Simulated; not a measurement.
**LaScN2 (ordered alloy on wurtzite lattice): testing the settings of optics runs**

Which of these optics inputs for LaScN2 (ordered alloy on wurtzite lattice) end well? Each is run as it stands.

Computed with an electronic-structure code (plane waves, PAW; the settings change from run to run, as each input shows, unless a step's input says otherwise).

8 further runs of the same task are left out: 7 that didn't finish, 1 set aside as unsound or not needed.

## (1) The starting structure

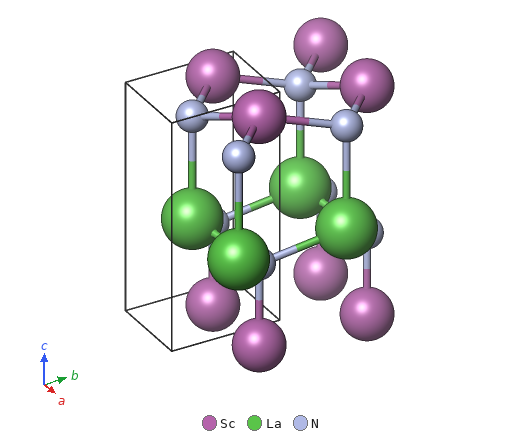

The starting structure, seen slightly off an axis (scandium pink, lanthanum green, nitrogen light blue). 2×2×1 cells are drawn.

Structure file:

```cif
data_structure
_symmetry_space_group_name_H-M 'P 1'
_symmetry_Int_Tables_number 1
_cell_length_a 3.8199
_cell_length_b 3.8199
_cell_length_c 5.7196
_cell_angle_alpha 90.000
_cell_angle_beta 90.000
_cell_angle_gamma 120.000
_cell_volume 72.28
loop_
_atom_site_label
_atom_site_type_symbol
_atom_site_fract_x
_atom_site_fract_y
_atom_site_fract_z
_atom_site_occupancy
Sc1 Sc 0.33333 0.66667 0.99611 1
La1 La 0.66667 0.33333 0.47649 1
N1 N 0.33333 0.66667 0.35227 1
N2 N 0.66667 0.33333 0.92513 1
```

Cell and atoms come from an earlier r2SCAN relaxation. No run includes spin-orbit coupling, which matters for La.

## (2) Run 1

input.yaml reads:

```yaml
crystal:
  lattice:
    - [3.8198637343, 0.0, 0.0]
    - [-1.9099318672, 3.3080990329, 0.0]
    - [0.0, 0.0, 5.7195678437]
  atoms:
    - { symbol: Sc, position: [0.3333333333, 0.6666666667, -0.0038927458] }
    - { symbol: La, position: [0.6666666667, 0.3333333333, 0.4764946961] }
    - { symbol: "N", position: [0.3333333333, 0.6666666667, 0.3522729652] }
    - { symbol: "N", position: [0.6666666667, 0.3333333333, 0.9251250845] }
kpoints:
  mp_grid: { grid: [1, 1, 1] }
hamiltonian:
  xc: pbe
scf:
  occupations: { method: fixed }
output:
  optics:
    e_range: [2, 6]
    de: 0.2
    sigma: 0.4
    scissors: 1.0
    scheme: gaussian
    bands: auto
```

Run with:

```console
> dft run input.yaml --threads 4 --pin off --max-ram 3686MiB --backend cpu --events-out ev --progress --plain --runs-dir out
```

The log of the run:

```text
Warning: RAYON_NUM_THREADS=4 ignored (pool sized by the plan → 4); use --threads N
Engine: dft, aarch64-unknown-linux-gnu
Pseudopotentials: kind: paw
Pseudopotential: Sc, paw, valence charge 11, recommended cutoff 420 eV (normal), Sc.paw
Pseudopotential: La, paw, valence charge 11, recommended cutoff 420 eV (normal), La.paw
Pseudopotential: N, paw, valence charge 5, recommended cutoff 420 eV (normal), N.paw
Functional definition: PBE
  parameter kappa = 0.804
  parameter beta = 0.06672455060314922
  exchange = pbe_x(kappa = kappa, mu = beta*pi^2/3)
  correlation = pbe_c(beta = beta)
Crystal: 4 atoms, lattice volume = 72.275 Å³
Basis set: ecut = 420 eV, 1423 PW (Γ)
Bands: 20, of which v1, the nominal top of the filled ones, is band 16 counted from 1 (15 counted from 0)
Symmetry: 6 space group operations
Space group: P3m1 (ITA 156), of the structure as read, at distance tolerance 4.2e-5 Å
k-points: 1
Non-local potential: Sc, projectors of the file, l = 0: 3, l = 1: 2, l = 2: 3, l = 3: 1
Non-local potential: La, projectors of the file, l = 0: 3, l = 1: 2, l = 2: 2, l = 3: 3
Non-local potential: N, projectors of the file, l = 0: 2, l = 1: 2, l = 2: 1
PAW form: soft (Blöchl's): semilocal exchange-correlation on the pseudo side does not see the compensation charge
PAW one-centre angular grid: Sc, 590 points (default); XC on 64 Gauss nodes
PAW one-centre angular grid: La, 590 points (default); XC on 64 Gauss nodes
PAW one-centre angular grid: N, 110 points (default); XC on 64 Gauss nodes
Initial density: superposition of atomic densities (neutral atoms: chi_scale 0, normalization atom), corrected by the library's trained network
Initial wavefunctions: pseudopotential atomic-orbital guess
Functional: x = pbe(κ = 0.804, μ = 0.2195149727645171), c = pbe(β = 0.06672455060314922)
SCF iter   1: F=—  HF=-9160.905217 eV  |F-HF|=—  |Δ(HF+E_count)|=         —  Δρ=2.88e-2  dr2=6.65e-1  ethr=1.77e-3  ⟨swp⟩=5.0  Hψ=87  notcnv=0  defer=1
preconditioner: auto → Resta (q_TF=auto, 2.382 Å⁻¹)  ε∞=5.3  [insulator: Δε(μ)=2.360 eV  Ē_g=9.851 eV  n_scr=22 (ndim 8)  ℏωp=20.5 eV  f_vac=0.004  ε∞_Penn≈5.3]
SCF iter   2: F=—  HF=-9160.799567 eV  |F-HF|=—  |Δ(HF+E_count)|=   1.06e-1  Δρ=1.62e-2  dr2=2.26e-1  ethr=1.77e-3  ⟨swp⟩=2.0  Hψ=31  notcnv=0  defer=1
SCF iter   3: F=—  HF=-9160.794825 eV  |F-HF|=—  |Δ(HF+E_count)|=   4.74e-3  Δρ=4.11e-3  dr2=1.70e-2  ethr=7.07e-4  ⟨swp⟩=3.0  Hψ=39  notcnv=0  defer=1
SCF iter   4: F=—  HF=-9160.802263 eV  |F-HF|=—  |Δ(HF+E_count)|=   7.44e-3  Δρ=3.57e-3  dr2=1.09e-2  ethr=5.32e-5  ⟨swp⟩=2.0  Hψ=31  notcnv=0  defer=1
SCF iter   5: F=—  HF=-9160.801749 eV  |F-HF|=—  |Δ(HF+E_count)|=   5.14e-4  Δρ=1.26e-3  dr2=1.46e-3  ethr=3.42e-5  ⟨swp⟩=2.0  Hψ=34  notcnv=0  defer=1
SCF iter   6: F=—  HF=-9160.802469 eV  |F-HF|=—  |Δ(HF+E_count)|=   7.21e-4  Δρ=4.36e-4  dr2=1.57e-4  ethr=4.55e-6  ⟨swp⟩=2.0  Hψ=37  notcnv=0  defer=1
SCF iter   7: F=—  HF=-9160.802594 eV  |F-HF|=—  |Δ(HF+E_count)|=   1.25e-4  Δρ=1.99e-4  dr2=3.51e-5  ethr=4.90e-7  ⟨swp⟩=2.0  Hψ=31  notcnv=0  defer=1
SCF iter   8: F=—  HF=-9160.802608 eV  |F-HF|=—  |Δ(HF+E_count)|=   1.39e-5  Δρ=3.78e-5  dr2=1.38e-6  ethr=1.10e-7  ⟨swp⟩=2.0  Hψ=29  notcnv=0  defer=1
SCF iter   9: F=—  HF=-9160.802614 eV  |F-HF|=—  |Δ(HF+E_count)|=   5.35e-6  Δρ=9.18e-6  dr2=8.62e-8  ethr=4.33e-9  ⟨swp⟩=2.0  Hψ=31  notcnv=0
SCF iter  10: F=—  HF=-9160.802614 eV  |F-HF|=—  |Δ(HF+E_count)|=   7.56e-8  Δρ=3.61e-6  dr2=1.47e-8  ethr=2.69e-10  ⟨swp⟩=2.0  Hψ=36  notcnv=0
SCF iter  11: F=—  HF=-9160.802614 eV  |F-HF|=—  |Δ(HF+E_count)|=   4.02e-9  Δρ=1.33e-6  dr2=1.67e-9  ethr=4.61e-11  ⟨swp⟩=2.0  Hψ=34  notcnv=0
SCF iter  12: F=—  HF=-9160.802614 eV  |F-HF|=—  |Δ(HF+E_count)|=   2.09e-9  Δρ=3.61e-7  dr2=1.04e-10  ethr=5.21e-12  ⟨swp⟩=2.0  Hψ=34  notcnv=0
SCF iter  13: F=—  HF=-9160.802614 eV  |F-HF|=—  |Δ(HF+E_count)|=  1.06e-10  Δρ=2.08e-7  dr2=2.95e-11  ethr=1.00e-12  ⟨swp⟩=2.0  Hψ=34  notcnv=0
SCF iter  14: F=—  HF=-9160.802614 eV  |F-HF|=—  |Δ(HF+E_count)|=  3.64e-12  Δρ=1.42e-7  dr2=1.84e-11  ethr=1.00e-12  ⟨swp⟩=7.0  Hψ=81  notcnv=0
SCF iter  15: F=-9160.802614 eV  HF=-9160.802614 eV  |F-HF|=1.82e-12  |Δ(HF+E_count)|=  5.46e-12  Δρ=3.91e-8  dr2=1.40e-12  ethr=1.00e-12  ⟨swp⟩=2.0  Hψ=45  notcnv=0
SCF 1 converged in 15 iterations: F = -9160.802614 eV  dr2 = 1.40e-12
NSCF: frozen V_eff on 1 k-points
Optics k sum: 0 of 1 k-points
[...]
NSCF: frozen V_eff on 1 k-points
Optics k sum: 0 of 1 k-points
[...]
NSCF: frozen V_eff on 1 k-points
Optics k sum: 0 of 1 k-points
[...]
output.optics: what the bands over the 100 summed would add to eps1, eps2 and the energy-loss function is held between a lower and an upper bound (10 Lanczos steps). eps1, eps2 and their loss function (loss_summed_bands) are given on every row as the summed bands alone make them. Along an axis, on a row where the two bounds hold the loss function to about 1 % of the greater of itself and 0.5 % of |1/eps|, its cell (loss_completed) is given, with the completed eps1 and eps2 that it is formed of (a cell that is left empty reads nan in the table and null in the record). The two bounds hold it so along every axis on all 21 rows up to 6.000 eV. The run works to bound the rows up to 32.120 eV and no higher ones: a peak of the loss function over that energy may be left empty with no warning. To have the run work for it, set output.optics.bands.spectra_wanted_up_to to a higher energy. To bound the rows up to 32.120 eV, whichever of them the table shows (the first pass's bands fell short of that, or broke a premise of the two bounds), the run solved the spectra's band pass at 62, 73 and 100 bands: the last count reaches them. perfect_screening_sum, loss_f_sum_n_eff and, beside carriers, perfect_screening_limit are those of loss_summed_bands: over the bounded function the two sums would run over rows that are not all bounded, and lack what the bands left out lay past the top of the energy grid. Bounded is said of the bands left out alone, which are those that the basis at basis.ecutwfc holds: it says nothing of that cutoff, of the k-point mesh, of what the sum inside its cells errs by (eps2_relative_error), of the factors of all_electron_strengths, nor of how far the SCF is converged. The bands left out are taken at the k-points, and what their mean over the points' cells stands off that by is in neither bound: what is assumed of it, which the test of a row counts in, is 0.06 % of |eps| at the most among the values given; a lone k-point or star has no spread of its own, and two or three are taken to part by no less than one; an output.optics.nscf_kmesh whose points fall into four stars or more gives its own (unshifted, two points a side of a simple cubic cell, which gave two of 64 atoms their empty rows back, and three of a face- or body-centred one)
SCF converged after 15 iterations
Free energy (F): -9160.802614 eV
Harris-Foulkes:  -9160.802614 eV  (|F-HF|=1.82e-12)
Internal energy: -9160.802614 eV  (E = F + TS)
E sigma→0 (E₀):  -9160.802614 eV
Fermi energy:    8.694102 eV
--- Per-component energies (eV) ---
  E_band       = -163.955001
  E_kinetic    = 722.304362
  E_local      = -1693.589028  (includes V_loc(G=0)·N_el)
  E_nonlocal   = 266.144742
  E_hartree    = 596.711899
  E_xc         = -368.787784
  E_vxc        = -435.773189  (∫ρ·V_xc dr)
  E_paw        = -6625.331624  (= ΣΔE_a)
  E_vpaw       = -216.465889  (= ΣTr[D̂ρ^β])
  E_aug_tail   = 0.000196  (compensation charges beyond the density's cutoff)
  E_ewald      = -2058.255378
  E_smearing   = -0.000000  (= −TS)
  E_closure    = -0.000000  (closes the sum)
  Σ components = -9160.802614   (vs F -9160.802614, Δ=0.00e0)
--- Band table (eV) ---
  k-point 0: bands = ["-38.1525", "-21.1093", "-17.2048", "-16.6589", "-16.6589", "-5.6833", "-4.5439", "-4.5439", "-2.5680", "-1.7218", "7.2247", "7.2247", "7.4214", "8.1514", "8.1514", "8.6941", "11.1121", "12.6694", "12.6694", "13.0628"]
```

Run time: 13 s. Hardware: 4 threads of Arm Neoverse N1, shared host; peak memory 0.56 GiB.

optics.tsv begins:

```
# eps_inf(xx yy zz) = 6.508949 6.508949 6.674968
# eps_inf_bands = all
# eps_inf_summed_bands(xx yy zz) = 6.498935 6.498935 6.664930
# eps_inf_completed(xx yy zz) = 6.508949 6.508949 6.674968
# eps2_relative_error = 0.0218
# eps_inf_relative_error = 0.0171
# f_sum_n_eff(xx yy zz) = 27.725473 27.725473 27.670754 of n_electrons = 32.000000
# n_bands = 100
# n_bands_set_by = photon_energy
# valid_up_to_ev = 33.694025
# least_direct_gap_ev = 2.417962e0 at k(fractional) = 0.000000 0.000000 0.000000, k_point = 0, channel = 0, bands = 15 16 (counted from 0)
```

The dielectric function from optics.tsv (yy equals xx):

```csv
E (eV),ε₂ xx,ε₂ zz,ε₁ xx,ε₁ zz
2.00,0.00,0.00,7.26,7.52
2.20,0.00,0.00,7.47,7.75
2.40,0.00,0.00,7.73,8.06
2.60,0.01,0.01,8.07,8.46
2.80,0.04,0.08,8.52,9.04
3.00,0.20,0.35,9.12,9.82
3.20,0.60,1.07,9.82,10.66
3.40,1.26,2.22,10.44,11.19
3.60,2.07,3.41,10.90,11.17
3.80,2.97,4.29,11.26,10.88
4.00,4.02,4.93,11.51,10.66
4.20,5.15,5.55,11.54,10.61
4.40,6.29,6.38,11.51,10.72
4.60,7.71,7.65,11.48,10.75
4.80,9.70,9.33,10.95,10.24
5.00,11.68,10.91,9.22,8.86
5.20,12.55,11.76,6.58,6.87
5.40,12.07,11.75,4.17,4.95
5.60,11.01,11.30,2.64,3.46
5.80,10.02,10.76,1.73,2.28
6.00,9.13,10.15,1.09,1.23
```

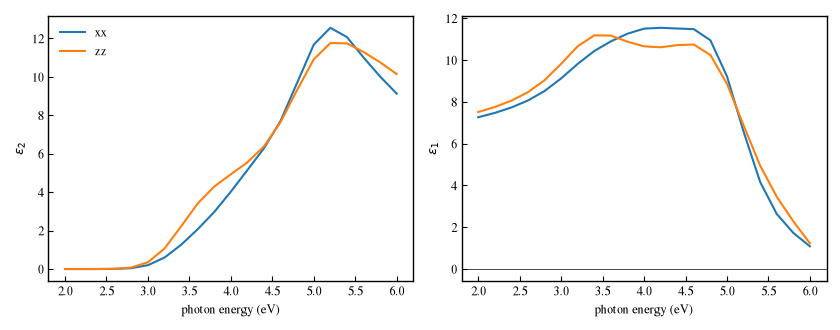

Imaginary (left) and real part (right) of the dielectric function.

Tallest peaks of ε₂ (mean of the periodic axes): 12.3 at 5.20 eV.

Diagnosis: No error, yet the numbers are spoiled by the input. The mesh is a single k point. Fix: use a mesh like that of the sound run.

## (3) Run 2

input.yaml, as its differences from that of step 2:

```diff
@@ -11,5 +11,5 @@
 kpoints:
-  mp_grid: { grid: [1, 1, 1] }
+  mp_grid: { grid: [12, 12, 6] }
 hamiltonian:
-  xc: pbe
+  xc: r2scan
 scf:
@@ -18,7 +18,8 @@
   optics:
-    e_range: [2, 6]
-    de: 0.2
+    e_range: [0, 15]
+    de: 0.1
     sigma: 0.4
     scissors: 1.0
-    scheme: gaussian
+    scheme: fermi_dirac
     bands: auto
+    kdotp_interpolation: "off"
```

Run with:

```console
> dft run input.yaml --threads 4 --pin off --max-ram 3686MiB --backend cpu --events-out ev --progress --plain --runs-dir out
```

The log of the run:

```text
Warning: RAYON_NUM_THREADS=4 ignored (pool sized by the plan → 4); use --threads N
[... 2 set-up lines as earlier in the session ...]
Pseudopotential: Sc, paw, valence charge 11, recommended cutoff 500 eV (meta_gga), Sc.paw
Pseudopotential: La, paw, valence charge 11, recommended cutoff 500 eV (meta_gga), La.paw
Pseudopotential: N, paw, valence charge 5, recommended cutoff 500 eV (meta_gga), N.paw
Functional definition: r2SCAN
  parameter k0 = 0.174
  parameter k1 = 0.065
  parameter a1 = 4.9479
  exchange = r2scan_x(k0 = k0, k1 = k1, a1 = a1)
  correlation = r2scan_c
Crystal: 4 atoms, lattice volume = 72.275 Å³
Basis set: ecut = 500 eV, 1839 PW (Γ), exchange–correlation on 120×120×180 points (64 copies of the dense FFT grid, shifted against one another)
Bands: 20, of which v1, the nominal top of the filled ones, is band 16 counted from 1 (15 counted from 0)
[... 2 set-up lines as earlier in the session ...]
k-points: 100 of 864 (time reversal used)
[... 4 set-up lines as earlier in the session ...]
PAW frozen core: Sc, regenerated for the run's functional (the file was generated under x = pbe(κ = 0.804, μ = 0.2195149727645171), c = pbe(β = 0.06672455060314922))
PAW frozen core: La, regenerated for the run's functional (the file was generated under x = pbe(κ = 0.804, μ = 0.2195149727645171), c = pbe(β = 0.06672455060314922))
PAW frozen core: N, regenerated for the run's functional (the file was generated under x = pbe(κ = 0.804, μ = 0.2195149727645171), c = pbe(β = 0.06672455060314922))
PAW one-centre angular grid: Sc, 590 points (default); XC on 160 Gauss nodes
PAW one-centre angular grid: La, 974 points (default); XC on 160 Gauss nodes
PAW one-centre angular grid: N, 302 points (default); XC on 160 Gauss nodes
[... 2 set-up lines as earlier in the session ...]
Functional: x = r2scan, c = r2scan; τ floored in thin density (d = 2e-4 eV/Å³)
SCF iter   1: F=—  HF=-9181.198783 eV  |F-HF|=—  |Δ(HF+E_count)|=         —  Δρ=1.32e-2  dr2=1.81e-1  dr2_τ=1.96e-1  ethr=1.77e-3  ⟨swp⟩=5.0  Hψ=7972  notcnv=0  defer=163
preconditioner: auto → Resta (q_TF=auto, 2.382 Å⁻¹)  ε∞=4.5  [insulator: Δε(μ)=2.526 eV  Ē_g=10.953 eV  n_scr=22 (ndim 8)  ℏωp=20.5 eV  f_vac=0.004  ε∞_Penn≈4.5]
SCF iter   2: F=—  HF=-9181.286640 eV  |F-HF|=—  |Δ(HF+E_count)|=   8.79e-2  Δρ=6.61e-3  dr2=1.70e-2  dr2_τ=7.19e-3  ethr=5.67e-4  ⟨swp⟩=3.8  Hψ=4739  notcnv=0  defer=170
SCF iter   3: F=—  HF=-9181.284380 eV  |F-HF|=—  |Δ(HF+E_count)|=   2.26e-3  Δρ=2.77e-3  dr2=4.78e-3  dr2_τ=4.00e-4  ethr=5.33e-5  ⟨swp⟩=2.9  Hψ=3198  notcnv=0  defer=194
SCF iter   4: F=—  HF=-9181.283810 eV  |F-HF|=—  |Δ(HF+E_count)|=   5.69e-4  Δρ=7.81e-4  dr2=3.42e-4  dr2_τ=6.18e-5  ethr=1.49e-5  ⟨swp⟩=3.1  Hψ=3778  notcnv=0  defer=197
SCF iter   5: F=—  HF=-9181.283841 eV  |F-HF|=—  |Δ(HF+E_count)|=   3.07e-5  Δρ=2.69e-4  dr2=6.66e-5  dr2_τ=1.07e-5  ethr=1.07e-6  ⟨swp⟩=2.0  Hψ=3068  notcnv=0  defer=197
SCF iter   6: F=—  HF=-9181.283844 eV  |F-HF|=—  |Δ(HF+E_count)|=   3.24e-6  Δρ=9.62e-5  dr2=8.60e-6  dr2_τ=5.47e-7  ethr=2.08e-7  ⟨swp⟩=2.0  Hψ=3345  notcnv=0  defer=182
SCF iter   7: F=—  HF=-9181.283847 eV  |F-HF|=—  |Δ(HF+E_count)|=   3.24e-6  Δρ=3.86e-5  dr2=1.60e-6  dr2_τ=1.02e-7  ethr=2.69e-8  ⟨swp⟩=2.0  Hψ=3005  notcnv=0  defer=37
SCF iter   8: F=—  HF=-9181.283847 eV  |F-HF|=—  |Δ(HF+E_count)|=   6.58e-7  Δρ=1.56e-5  dr2=2.57e-7  dr2_τ=6.12e-9  ethr=4.99e-9  ⟨swp⟩=2.1  Hψ=2720  notcnv=0  defer=8
SCF iter   9: F=—  HF=-9181.283847 eV  |F-HF|=—  |Δ(HF+E_count)|=   8.90e-9  Δρ=1.77e-6  dr2=3.39e-9  dr2_τ=2.19e-10  ethr=8.02e-10  ⟨swp⟩=2.0  Hψ=3171  notcnv=0  defer=8
SCF iter  10: F=—  HF=-9181.283847 eV  |F-HF|=—  |Δ(HF+E_count)|=  2.33e-10  Δρ=3.16e-7  dr2=8.66e-11  dr2_τ=3.99e-12  ethr=1.06e-11  ⟨swp⟩=2.0  Hψ=3263  notcnv=0  defer=8
SCF iter  11: F=-9181.283847 eV  HF=-9181.283847 eV  |F-HF|=3.64e-12  |Δ(HF+E_count)|=  4.37e-11  Δρ=6.95e-8  dr2=4.46e-12  dr2_τ=1.77e-13  ethr=1.00e-12  ⟨swp⟩=6.4  Hψ=8013  notcnv=0
SCF 1 converged in 11 iterations: F = -9181.283847 eV  dr2 = 4.46e-12
NSCF: frozen V_eff on 100 k-points
output.optics: what the bands over the 81 summed would add to eps1, eps2 and the energy-loss function is held between a lower and an upper bound (8 Lanczos steps). eps1, eps2 and their loss function (loss_summed_bands) are given on every row as the summed bands alone make them. Along an axis, on a row where the two bounds hold the loss function to about 1 % of the greater of itself and 0.5 % of |1/eps|, its cell (loss_completed) is given, with the completed eps1 and eps2 that it is formed of (a cell that is left empty reads nan in the table and null in the record). The two bounds hold it so along every axis on all 151 rows up to 15.000 eV. Under auto the run first worked up to 32.120 eV and, since the loss function's greatest value, with its upper flank down to half of it, did not stand under that energy, then up to 38.500 eV. The run works to bound the rows up to 38.500 eV and no higher ones: a peak of the loss function over that energy may be left empty with no warning. To have the run work for it, set output.optics.bands.spectra_wanted_up_to to a higher energy. perfect_screening_sum, loss_f_sum_n_eff and, beside carriers, perfect_screening_limit are those of loss_summed_bands: over the bounded function the two sums would run over rows that are not all bounded, and lack what the bands left out lay past the top of the energy grid. Bounded is said of the bands left out alone, which are those that the basis at basis.ecutwfc holds: it says nothing of that cutoff, of the k-point mesh, of what the sum inside its cells errs by (eps2_relative_error), of the factors of all_electron_strengths, nor of how far the SCF is converged
SCF converged after 11 iterations
Free energy (F): -9181.283847 eV
Harris-Foulkes:  -9181.283847 eV  (|F-HF|=3.64e-12)
Internal energy: -9181.283847 eV  (E = F + TS)
E sigma→0 (E₀):  -9181.283847 eV
Fermi energy:    8.686959 eV
--- Per-component energies (eV) ---
  E_band       = -199.597737
  E_kinetic    = 717.020438
  E_local      = -1670.811034  (includes V_loc(G=0)·N_el)
  E_nonlocal   = 263.861238
  E_hartree    = 579.862956
  E_xc         = -354.817638
  E_vxc        = -476.127688  (∫ρ·V_xc dr)
  E_paw        = -6657.915359  (= ΣΔE_a)
  E_vpaw       = -221.155867  (= ΣTr[D̂ρ^β])
  E_aug_tail   = 0.000038  (compensation charges beyond the density's cutoff)
  E_vtau       = 27.889205  (kinetic-family band-sum trace: ∫τ·v_τ [+ j·A + Jᵃ·Aᵃ] dr)
  E_ewald      = -2058.255378
  E_core_change = -0.229109  (= ΣΔE_core)
  E_smearing   = -0.000000  (= −TS)
  E_closure    = -0.000000  (closes the sum)
  Σ components = -9181.283847   (vs F -9181.283847, Δ=0.00e0)
--- Band table (eV; the first three rows and the last of 100) ---
  k-point 0: bands = ["-40.9914", "-22.6158", "-18.7990", "-18.5706", "-18.5706", "-6.6420", "-5.6818", "-5.6818", "-3.8286", "-2.9283", "6.6076", "6.6076", "6.8868", "7.6079", "7.6079", "8.3508", "11.0412", "12.5679", "12.5679", "12.9975"]
  k-point 1: bands = ["-40.9914", "-22.6167", "-18.7966", "-18.5706", "-18.5706", "-6.7090", "-5.6817", "-5.6817", "-3.7439", "-2.8788", "6.6095", "6.6095", "6.7342", "7.5783", "7.5783", "8.0799", "11.2759", "12.6881", "12.6881", "13.0611"]
  k-point 2: bands = ["-40.9914", "-22.6184", "-18.7917", "-18.5706", "-18.5706", "-6.8315", "-5.6817", "-5.6817", "-3.6019", "-2.7588", "6.4423", "6.6148", "6.6148", "7.5183", "7.5183", "7.6179", "11.6916", "12.9918", "12.9918", "13.1284"]
  k-point 99: bands = ["-40.9838", "-22.4154", "-18.7885", "-18.6652", "-18.6244", "-8.0071", "-6.5374", "-6.1942", "-2.6530", "-1.6780", "6.7025", "7.0091", "7.0176", "7.8355", "8.2197", "8.4147", "11.8454", "12.0659", "13.0808", "13.0954"]
```

Run time: 99 s. Hardware: 4 threads of Arm Neoverse N1, shared host; peak memory 1.1 GiB.

From the head of optics.tsv:

```
# eps_inf(xx yy zz) = 6.029849 6.029849 5.878995
# eps_inf_bands = all
# eps_inf_summed_bands(xx yy zz) = 6.015332 6.015332 5.864156
# eps_inf_completed(xx yy zz) = 6.029849 6.029849 5.878995
# eps_inf_relative_error = 0.0016
# f_sum_n_eff(xx yy zz) = 27.671181 27.671181 27.665578 of n_electrons = 32.000000
# n_bands = 81
# n_bands_set_by = photon_energy
# valid_up_to_ev = 40.889081
# least_direct_gap_ev = 2.650530e0 at k(fractional) = 0.000000 0.416667 0.000000, k_point = 28, channel = 0, bands = 15 16 (counted from 0)
```

The dielectric function from optics.tsv (yy equals xx), one row in 9 (narrow peaks fall between the rows):

```csv
E (eV),ε₂ xx,ε₂ zz,ε₁ xx,ε₁ zz
1.40,0.01,0.01,6.31,6.15
2.30,0.08,0.11,6.96,6.80
3.20,0.65,0.81,8.32,8.08
4.10,3.05,3.02,9.88,9.06
5.00,7.30,6.19,9.11,8.69
5.90,9.61,9.03,4.44,5.17
6.80,7.72,7.77,1.05,1.25
7.70,6.09,5.85,0.17,0.65
8.60,5.13,5.55,-0.82,-0.56
9.50,3.30,3.73,-1.36,-1.29
10.40,2.10,2.51,-0.43,-0.94
11.30,2.28,1.94,0.16,-0.53
12.20,2.17,1.60,-0.26,-0.29
13.10,1.43,1.21,-0.21,-0.09
14.00,1.23,0.99,0.32,0.34
14.90,1.35,1.04,0.41,0.51
```

Tallest peaks of ε₂ (mean of the periodic axes): 9.4 at 5.90 eV, 2.2 at 11.50 eV.

## (4) Summary

| run | settings | ended | result | fault | time |
| --- | --- | --- | --- | --- | --- |
| 1 | PBE, 1×1×1, gaussian width 0.4 eV, scissors 1 eV | converged | ε∞ 6.51 (xx, yy), 6.67 (zz); tallest peak of ε₂: 12.3 at 5.20 eV | the mesh is a single k point | 13 s |
| 2 | r2SCAN, 12×12×6, fermi-dirac width 0.4 eV, scissors 1 eV | converged | ε∞ 6.03 (xx, yy), 5.88 (zz); tallest peak of ε₂: 9.4 at 5.90 eV |  | 99 s |

2 converged. These numbers test the settings; they aren't properties of the solid.
